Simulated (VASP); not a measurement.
**Driving VASP from ASE on SnSe2**

Do ASE scripts that read SnSe2 from different structure formats give one answer, and do several routes find one equilibrium volume? All runs use r2SCAN. Left out of this account: 1 further run (fields: a reference on another mesh). The start is a cell from a database of measured crystal structures.

Program: VASP 6.6.1. Level of theory: r2SCAN; plane waves and PAW (Sn_d, Se). Results are calculated unless marked as measured.

## 1. The starting structure

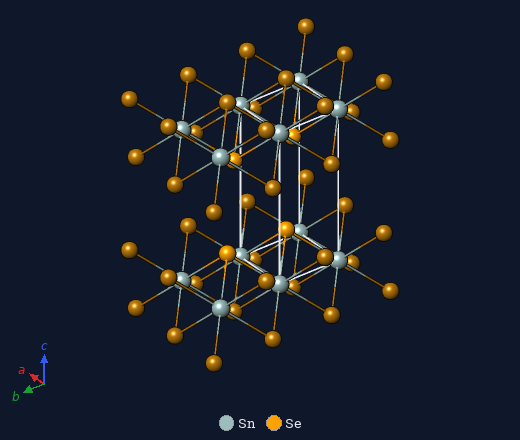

The starting structure, seen from a free direction (tin teal, selenium orange). 1×2×1 cells are drawn. Some periodic images of atoms are drawn too.

Coordinates:

```cif
data_structure
_symmetry_space_group_name_H-M 'P 1'
_symmetry_Int_Tables_number 1
_cell_length_a 3.8110
_cell_length_b 3.8110
_cell_length_c 6.1360
_cell_angle_alpha 90.000
_cell_angle_beta 90.000
_cell_angle_gamma 120.000
_cell_volume 77.18
loop_
_atom_site_label
_atom_site_type_symbol
_atom_site_fract_x
_atom_site_fract_y
_atom_site_fract_z
_atom_site_occupancy
Sn1 Sn 0.00000 0.00000 0.00000 1
Se2 Se 0.33333 0.66667 0.24900 1
Se3 Se 0.66667 0.33333 0.75100 1
```

## 2. Self-consistent run (r2SCAN, through ASE)

A single point through ASE, with the structure typed into the script.

run.py reads:

```python
import numpy as np
from ase.calculators.vasp import Vasp
from ase import Atoms
from ase.dft.bandgap import bandgap

atoms = Atoms(['Sn', 'Se', 'Se'],
              cell=[[3.811, 0.0, 0.0], [-1.9055, 3.30042281, 0.0], [0.0, 0.0, 6.136]],
              scaled_positions=[[0.0, 0.0, 0.0], [0.33333333, 0.66666667, 0.249], [0.66666667, 0.33333333, 0.751]],
              pbc=True)

calc = Vasp(
    xc='r2scan',
    pp='PBE',
    prec='Accurate',
    encut=400,
    ediff=1e-06,
    nelm=100,
    ismear=-1,
    sigma=0.05,
    lreal=False,
    algo='Normal',
    lasph=True,
    nbands=19,
    lorbit=11,
    lwave=False,
    lcharg=False,
    kpar=4,
    isif=2,
    pp_version='64',
    setups={'Sn': '_d', 'Se': ''},
    kpts=(7, 7, 4),
    gamma=True,
    txt='vasp.out',
)
atoms.calc = calc

print("energy (eV):", round(atoms.get_potential_energy(), 6))
print("Fermi level (eV):", round(calc.get_fermi_level(), 4))
print("forces (eV/A):")
print(np.round(atoms.get_forces(), 4))
print("stress (GPa, Voigt, tension positive):", np.round(atoms.get_stress() * 160.21766, 3))
gap, p1, p2 = bandgap(calc, direct=False)
print("gap on the mesh (eV):", round(gap, 4))
```

Potentials, in the order of the species: Sn_d and Se (PBE family, release 64).

On the command line:

```bash
> export ASE_VASP_COMMAND="mpirun -np 4 vasp_std"
> python run.py
```

What it wrote:

```text
energy (eV): -54.579007
Fermi level (eV): 4.434
forces (eV/A):
[[-0.      0.      0.    ]
 [-0.     -0.      0.5314]
 [ 0.      0.     -0.5314]]
stress (GPa, Voigt, tension positive): [-3.124 -3.124 -4.601 -0.    -0.    -0.   ]
gap on the mesh (eV): 1.0932
```

Wall time 45 s (4 MPI ranks of Intel Xeon Platinum 8488C (Sapphire Rapids), shared host); peak memory 0.71 GiB.

Lines that name or quote the potential files are left out of all logs, and their timing lines are given in words.

The INCAR that ASE wrote:

```
ENCUT = 400.000000
SIGMA = 0.050000
EDIFF = 1.00e-06
ALGO = Normal
METAGGA = R2SCAN
PREC = Accurate
ISIF = 2
ISMEAR = -1
KPAR = 4
LORBIT = 11
NBANDS = 19
NELM = 100
LASPH = .TRUE.
LCHARG = .FALSE.
LWAVE = .FALSE.
LREAL = .FALSE.
```

The KPOINTS that ASE wrote:

```
KPOINTS created by Atomic Simulation Environment
0
Gamma
7 7 4
0 0 0
```

vasp.out:

```text
[banner, memory and clock lines left out]
running    4 mpi-ranks, on    1 nodes
 distrk:  each k-point on    1 cores,    4 groups
 distr:  one band on    1 cores,    1 groups

 POSCAR found type information on POSCAR SnSe
 POSCAR found :  2 types and       3 ions
|                                                                             |
|               ----> ADVICE to this user running VASP <----                  |
|                                                                             |
|     You enforced a specific xc type in the INCAR file but a different       |
|     [... a line on the potential file left out ...]
|     I HOPE YOU KNOW WHAT YOU ARE DOING!                                     |
|                                                                             |

 LDA part: xc-table for (None), standard interpolation
 POSCAR, INCAR and KPOINTS ok, starting setup
 FFT: planning ... GRIDC
 FFT: planning ... GRID_SOFT
 FFT: planning ... GRID
 WAVECAR not read
 entering main loop
       N       E                     dE             d eps       ncg     rms          rms(c)
DAV:   1     0.142404022333E+03    0.14240E+03   -0.10888E+04  1073   0.132E+03
DAV:   2    -0.380623251529E+02   -0.18047E+03   -0.17503E+03  1149   0.356E+02
DAV:   3    -0.583516620321E+02   -0.20289E+02   -0.19969E+02  1309   0.111E+02
DAV:   4    -0.589948016863E+02   -0.64314E+00   -0.64219E+00  1274   0.209E+01
DAV:   5    -0.590105921504E+02   -0.15790E-01   -0.15789E-01  1496   0.334E+00    0.611E+00
DAV:   6    -0.545690063873E+02    0.44416E+01   -0.15283E+00  1278   0.185E+01    0.420E+00
DAV:   7    -0.545725150049E+02   -0.35086E-02   -0.23200E-01  1203   0.276E+00    0.136E+00
DAV:   8    -0.545779378958E+02   -0.54229E-02   -0.11728E-02  1214   0.111E+00    0.321E-01
DAV:   9    -0.545789076094E+02   -0.96971E-03   -0.19740E-03  1225   0.317E-01    0.894E-02
DAV:  10    -0.545789696296E+02   -0.62020E-04   -0.21751E-04  1235   0.154E-01    0.418E-02
DAV:  11    -0.545790048496E+02   -0.35220E-04   -0.53487E-05  1169   0.614E-02    0.106E-02
DAV:  12    -0.545790074537E+02   -0.26041E-05   -0.58884E-06  1264   0.202E-02    0.352E-03
DAV:  13    -0.545790077523E+02   -0.29860E-06   -0.67727E-07   688   0.581E-03
   1 F= -.54579008E+02 E0= -.54579007E+02  d E =-.172048E-05
```

From OUTCAR (step 2):

```text
ion  position               nearest neighbor table
   1  0.000  0.000  0.000-   2 2.68   3 2.68   2 2.68   3 2.68   3 2.68   2 2.68
   2  0.333  0.667  0.249-   1 2.68   1 2.68   1 2.68
   3  0.667  0.333  0.751-   1 2.68   1 2.68   1 2.68

  LATTYP: Found a hexagonal cell.
 ALAT       =     3.8110000000
 C/A-ratio  =     1.6100760955

 Subroutine GETGRP returns: Found 12 space group operations
 (whereof 12 operations were pure point group operations)

The static configuration has the point symmetry D_3d.

 Found     28 irreducible k-points:

   k-points           NKPTS =     28   k-points in BZ     NKDIM =     28   number of bands    NBANDS=     19

   dimension x,y,z NGX =    28 NGY =   28 NGZ =   40
   dimension x,y,z NGXF=    56 NGYF=   56 NGZF=   80

   ENCUT  =  400.0 eV  29.40 Ry    5.42 a.u.   6.21  6.21 10.01*2*pi/ulx,y,z

   NELECT =      26.0000    total number of electrons

 k-points in reciprocal lattice and weights: KPOINTS created by Atomic Simulation Env
   0.00000000  0.00000000  0.00000000       0.005
   0.14285714 -0.00000000  0.00000000       0.031
   0.28571429 -0.00000000  0.00000000       0.031
   0.42857143 -0.00000000  0.00000000       0.031
   0.14285714  0.14285714  0.00000000       0.031
   0.28571429  0.14285714  0.00000000       0.061
   0.42857143  0.14285714  0.00000000       0.031
   0.28571429  0.28571429  0.00000000       0.031
   0.00000000  0.00000000  0.25000000       0.010
[...]
0.42857143  0.14285714  0.50000000       0.031
   0.28571429  0.28571429  0.50000000       0.031

 average (electrostatic) potential at core
       1-108.4015       2 -57.7983       3 -57.7983

 E-fermi :   4.4340

 k-point     1 :       0.0000    0.0000    0.0000
  band No.  band energies     occupation
    ...
      9       3.1470      2.00000
     10       3.1470      2.00000
     11       3.4658      2.00000
     12       3.4658      2.00000
     13       3.8798      1.99997
     14       5.4092      0.00000
     15       7.3312      0.00000
     16       8.9307      0.00000
     17       8.9307      0.00000
     18      12.6707      0.00000
    ...

 k-point     2 :       0.1429   -0.0000    0.0000
  band No.  band energies     occupation
    ...
      9       1.4671      2.00000
     10       2.4532      2.00000
     11       2.5757      2.00000
     12       3.7364      2.00000
     13       3.8672      1.99998
     14       6.4691      0.00000
     15       8.0425      0.00000
     16       8.9653      0.00000
     17       9.3309      0.00000
     18      11.9294      0.00000
    ...

 k-point     3 :       0.2857   -0.0000    0.0000
  band No.  band energies     occupation
    ...
      9      -0.0575      2.00000
     10       1.2313      2.00000
     11       1.6455      2.00000
     12       3.5471      2.00000
     13       3.6985      2.00000
     14       5.9659      0.00000
     15       8.4249      0.00000
     16       9.8207      0.00000
     17      10.2944      0.00000
     18      10.9678      0.00000
    ...

  Total        1.5047282      1.5047282      2.2162563     -0.0000000     -0.0000000      0.0000000
  in kB       31.2373918     31.2373918     46.0083527     -0.0000000     -0.0000000      0.0000000
  external PRESSURE =      36.1610454 kB  Pullay stress =       0.0000000 kB

  energy-cutoff  :      400.00
  volume of cell :       77.18
      direct lattice vectors                 reciprocal lattice vectors
     3.811000000  0.000000000  0.000000000     0.262398321  0.151495741  0.000000000
    -1.905500000  3.300422810  0.000000000     0.000000000  0.302991482  0.000000000
     0.000000000  0.000000000  6.136000000     0.000000000  0.000000000  0.162972621

 POSITION                                       TOTAL-FORCE (eV/Angst)
 -----------------------------------------------------------------------------------
      0.00000      0.00000      0.00000        -0.000000      0.000000      0.000000
     -0.00000      2.20028      1.52786        -0.000000     -0.000000      0.531364
      1.90550      1.10014      4.60814         0.000000      0.000000     -0.531364
 -----------------------------------------------------------------------------------
    total drift:                               -0.000000     -0.000000      0.000000

  FREE ENERGIE OF THE ION-ELECTRON SYSTEM (eV)
  ---------------------------------------------------
  free  energy   TOTEN  =       -54.5790077523 eV

  energy  without entropy=      -54.5790060319  energy(sigma->0) =      -54.57900689

 total charge
# of ion       s       p       d       tot
------------------------------------------
    1        1.012   1.089  10.123  12.224
    2        1.479   2.385   0.030   3.894
    3        1.479   2.385   0.030   3.894
--------------------------------------------------
tot          3.970   5.859  10.183  20.012

[... 3 further parts left out ...]
```

The gap is read on the k-mesh alone, so it is an upper bound where the band edges lie off the mesh. The PAW data sets were made with PBE, which is usual practice but a small mismatch for other functionals. At this level the cell is under a pressure of 3.6 GPa, so at these settings it is away from equilibrium.

Numbers from this step:

```
SCF cycles                     : 13
electrons                      : 26
bands                          : 19
irreducible k-points           : 28
symmetry operations            : 12
free energy (TOTEN)            : -54.5790 eV
Fermi energy                   : 4.434 eV
pressure                       : 3.616 GPa
metallic                       : no
valence top at k               : 0, 0, 0
conduction bottom at k         : 0, 0.4286, 0.25
least direct gap at k          : 0, 0, 0
gap on the k-mesh              : 1.093 eV
least direct gap on the k-mesh : 1.529 eV
```

Force by atom:

```tsv
atom	x (eV/Å)	y (eV/Å)	z (eV/Å)	size
Sn1	0.000	0.000	0.000	0.000
Se2	0.000	0.000	0.531	0.531
Se3	0.000	0.000	-0.531	0.531
```

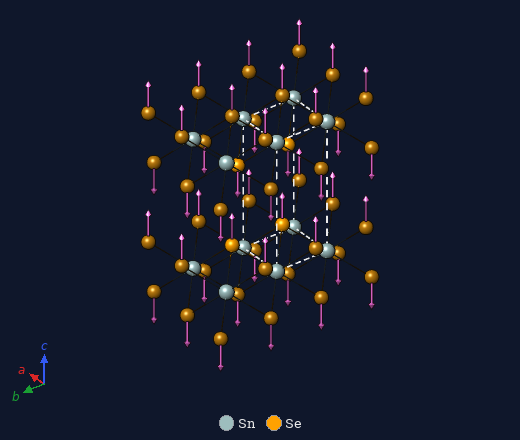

Force as arrows, the longest 0.531 eV/Å. 1×2×1 cells are drawn. Some periodic images of atoms are drawn too.

The pressure is 3.62 GPa and the largest force 0.531 eV/Å, so the cell is not at a minimum at these settings.

## 3. Total energy, forces and stress (r2SCAN, through ASE)

The single point through ASE, with the structure read from a CIF with its space group. The mesh changes to 6×6×3, so this is no clean test of the format.

Edit run.py of step 2 so:

```diff
@@ -2,9 +2,6 @@
 from ase.calculators.vasp import Vasp
-from ase import Atoms
+from ase.io import read
 from ase.dft.bandgap import bandgap
 
-atoms = Atoms(['Sn', 'Se', 'Se'],
-              cell=[[3.811, 0.0, 0.0], [-1.9055, 3.30042281, 0.0], [0.0, 0.0, 6.136]],
-              scaled_positions=[[0.0, 0.0, 0.0], [0.33333333, 0.66666667, 0.249], [0.66666667, 0.33333333, 0.751]],
-              pbc=True)
+atoms = read('SnSe2.cif')
 
@@ -30,3 +27,3 @@
     setups={'Sn': '_d', 'Se': ''},
-    kpts=(7, 7, 4),
+    kpts=(6, 6, 3),
     gamma=True,
```

SnSe2.cif reads:

```cif
data_SnSe2
_cell_length_a 3.81100000
_cell_length_b 3.81100000
_cell_length_c 6.13600000
_cell_angle_alpha 90.00000000
_cell_angle_beta 90.00000000
_cell_angle_gamma 120.00000000
_space_group_name_H-M_alt 'P-3m1'
_space_group_name_Hall '-P 3 2"'
_space_group_IT_number 164
loop_
_space_group_symop_operation_xyz
'x,y,z'
'-x,-y,-z'
'-y,x-y,z'
'y,-x+y,-z'
'-x+y,-x,z'
'x-y,x,-z'
'y,x,-z'
'-y,-x,z'
'x-y,-y,-z'
'-x+y,y,z'
'-x,-x+y,-z'
'x,x-y,z'
loop_
_atom_site_label
_atom_site_type_symbol
_atom_site_symmetry_multiplicity
_atom_site_Wyckoff_symbol
_atom_site_fract_x
_atom_site_fract_y
_atom_site_fract_z
_atom_site_occupancy
Sn1 Sn 1 a 0.0000000000 0.0000000000 0.0000000000 1
Se1 Se 2 d 0.3333333333 0.6666666667 0.2490000000 1
```

What it wrote:

```text
energy (eV): -54.56884
Fermi level (eV): 4.4073
forces (eV/A):
[[-0.      0.      0.    ]
 [ 0.      0.      0.5092]
 [-0.      0.     -0.5092]]
stress (GPa, Voigt, tension positive): [-3.163 -3.163 -4.636 -0.    -0.    -0.   ]
gap on the mesh (eV): 1.0601
```

It took 36 s on 4 MPI ranks; peak memory 0.7 GiB; 2.2 min of CPU time.

The INCAR that ASE wrote:

```
ENCUT = 400.000000
SIGMA = 0.050000
EDIFF = 1.00e-06
ALGO = Normal
METAGGA = R2SCAN
PREC = Accurate
ISIF = 2
ISMEAR = -1
KPAR = 4
LORBIT = 11
NBANDS = 19
NELM = 100
LASPH = .TRUE.
LCHARG = .FALSE.
LWAVE = .FALSE.
LREAL = .FALSE.
```

The KPOINTS that ASE wrote:

```
KPOINTS created by Atomic Simulation Environment
0
Gamma
6 6 3
0 0 0
```

vasp.out:

```text
[banner, memory and clock lines left out]
running    4 mpi-ranks, on    1 nodes
 distrk:  each k-point on    1 cores,    4 groups
 distr:  one band on    1 cores,    1 groups

 POSCAR found type information on POSCAR SnSe
 POSCAR found :  2 types and       3 ions
 [... a notice as in an earlier step ...]

 LDA part: xc-table for (None), standard interpolation
 POSCAR, INCAR and KPOINTS ok, starting setup
 FFT: planning ... GRIDC
 FFT: planning ... GRID_SOFT
 FFT: planning ... GRID
 WAVECAR not read
 entering main loop
       N       E                     dE             d eps       ncg     rms          rms(c)
DAV:   1     0.141469257336E+03    0.14147E+03   -0.10836E+04   661   0.131E+03
DAV:   2    -0.380556712255E+02   -0.17952E+03   -0.17412E+03   688   0.352E+02
DAV:   3    -0.583133120975E+02   -0.20258E+02   -0.19412E+02   800   0.111E+02
DAV:   4    -0.589824500427E+02   -0.66914E+00   -0.66758E+00   733   0.215E+01
DAV:   5    -0.590005831534E+02   -0.18133E-01   -0.18130E-01   953   0.366E+00    0.611E+00
DAV:   6    -0.545588299727E+02    0.44418E+01   -0.15334E+00   790   0.185E+01    0.420E+00
DAV:   7    -0.545622379265E+02   -0.34080E-02   -0.23072E-01   733   0.276E+00    0.137E+00
DAV:   8    -0.545677755773E+02   -0.55377E-02   -0.11871E-02   759   0.111E+00    0.319E-01
DAV:   9    -0.545687418834E+02   -0.96631E-03   -0.19627E-03   711   0.317E-01    0.891E-02
DAV:  10    -0.545688039414E+02   -0.62058E-04   -0.21827E-04   768   0.153E-01    0.415E-02
DAV:  11    -0.545688390738E+02   -0.35132E-04   -0.52729E-05   694   0.609E-02    0.107E-02
DAV:  12    -0.545688417130E+02   -0.26393E-05   -0.57371E-06   813   0.197E-02    0.355E-03
DAV:  13    -0.545688419991E+02   -0.28606E-06   -0.64268E-07   416   0.560E-03
   1 F= -.54568842E+02 E0= -.54568840E+02  d E =-.300678E-05
```

Parts of OUTCAR (step 3):

```text
The static configuration has the point symmetry D_3d.

 Found     17 irreducible k-points:

   k-points           NKPTS =     17   k-points in BZ     NKDIM =     17   number of bands    NBANDS=     19

   NELECT =      26.0000    total number of electrons

 E-fermi :   4.4073

 k-point     1 :       0.0000    0.0000    0.0000
  band No.  band energies     occupation
    ...
      9       3.1499      2.00000
     10       3.1499      2.00000
     11       3.4689      2.00000
     12       3.4689      2.00000
     13       3.8831      1.99994
     14       5.4117      0.00000
     15       7.3331      0.00000
     16       8.9326      0.00000
     17       8.9326      0.00000
     18      12.6720      0.00000
    ...

 k-point     2 :       0.1667   -0.0000    0.0000
  band No.  band energies     occupation
    ...
      9       1.1366      2.00000
     10       2.3094      2.00000
     11       2.3319      2.00000
     12       3.7541      2.00000
     13       3.8448      1.99997
     14       6.5369      0.00000
     15       8.0895      0.00000
     16       9.2335      0.00000
     17       9.4418      0.00000
     18      11.6843      0.00000
    ...

  Total        1.5234729      1.5234729      2.2332083      0.0000000      0.0000000      0.0000000
  in kB       31.6265214     31.6265214     46.3602681      0.0000000      0.0000000      0.0000000
  external PRESSURE =      36.5377703 kB  Pullay stress =       0.0000000 kB

  energy-cutoff  :      400.00
  volume of cell :       77.18
      direct lattice vectors                 reciprocal lattice vectors
     3.811000000  0.000000000  0.000000000     0.262398321  0.151495741  0.000000000
    -1.905500000  3.300422814  0.000000000     0.000000000  0.302991482  0.000000000
     0.000000000  0.000000000  6.136000000     0.000000000  0.000000000  0.162972621

 POSITION                                       TOTAL-FORCE (eV/Angst)
 -----------------------------------------------------------------------------------
      0.00000      0.00000      0.00000        -0.000000      0.000000      0.000000
     -0.00000      2.20028      1.52786         0.000000      0.000000      0.509188
      1.90550      1.10014      4.60814        -0.000000      0.000000     -0.509188
 -----------------------------------------------------------------------------------
    total drift:                                0.000000      0.000000     -0.000000

  FREE ENERGIE OF THE ION-ELECTRON SYSTEM (eV)
  ---------------------------------------------------
  free  energy   TOTEN  =       -54.5688419991 eV

  energy  without entropy=      -54.5688389923  energy(sigma->0) =      -54.56884050

 total charge
# of ion       s       p       d       tot
------------------------------------------
    1        1.011   1.089  10.123  12.223
    2        1.479   2.387   0.030   3.895
    3        1.479   2.387   0.030   3.895
--------------------------------------------------
tot          3.968   5.862  10.183  20.013

[... 4 parts as in an earlier step ...]

[... 7 further parts left out ...]
```

At this level the cell is under a pressure of 3.7 GPa, so at these settings it is away from equilibrium.

A gap read on the k-mesh alone can miss the band edges.

Numbers from this step:

```
irreducible k-points   : 17
free energy (TOTEN)    : -54.5688 eV
Fermi energy           : 4.407 eV
pressure               : 3.654 GPa
conduction bottom at k : 0.5, 0, 0.3333
gap on the k-mesh      : 1.060 eV
```

Force by atom:

```tsv
atom	x (eV/Å)	y (eV/Å)	z (eV/Å)	size
Sn1	0.000	0.000	0.000	0.000
Se2	0.000	0.000	0.509	0.509
Se3	0.000	0.000	-0.509	0.509
```

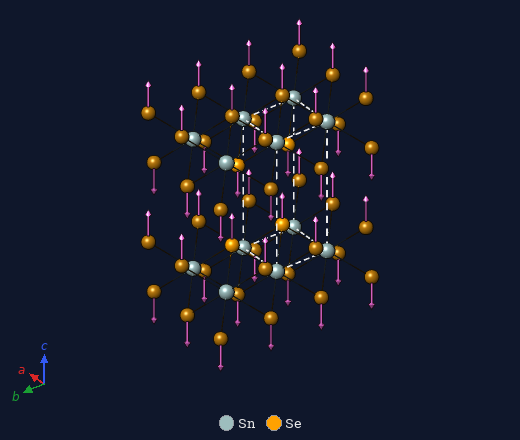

Force as arrows, the longest 0.509 eV/Å. 1×2×1 cells are drawn. Some periodic images of atoms are drawn too.

The energy lies +3.39 meV an atom from the first script, on another mesh.

(Continued in part 2 of 3.)

[Lines on the potential files, build, host, timing and source positions are cut from VASP's logs without a mark.]

[Logs are printed without paths, hosts, clocks, repeated set-up lines and the standing remarks that a program may print on its own settings, such as how far it seeks lower states.]

[Hosts, paths, dates, database ids (printed as entryN), source tags and the programs' standing remarks are cut or masked in the printed files.]

[A measured line is paired with the nearest computed mode of its activity, which favours agreement.]

[In band tables of VASP the shares of atoms and orbitals are scaled to a sum of 1 inside the atoms' spheres.]
